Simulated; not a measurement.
# Where F sits on Cu(100)

F atoms on one face of a Cu(100) slab of four planes, one for every nine atoms of the outermost plane. The atoms were relaxed with PBE. Deeper planes are drawn paler.

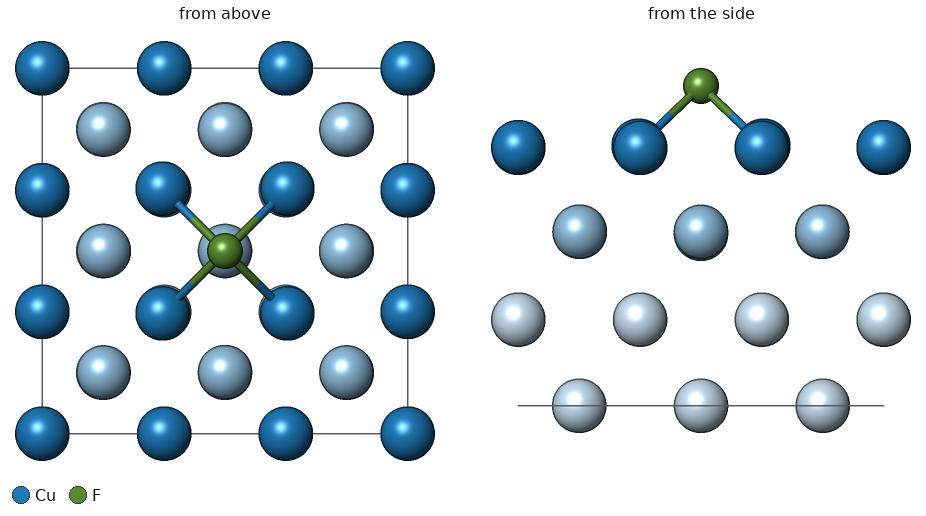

Each F sits in a hollow between four atoms, 1.28 Å above the outermost plane of Cu, with F–Cu distances of 2.23 Å. Whether another site would be lower in energy isn't told by this run.

Cost of the run (relaxation of atoms, PBE, Cu36F, 37 atoms, k-mesh 4×4×1, cutoff 420 eV): 13 min of wall time on 4 threads of Arm Neoverse V2, shared host.
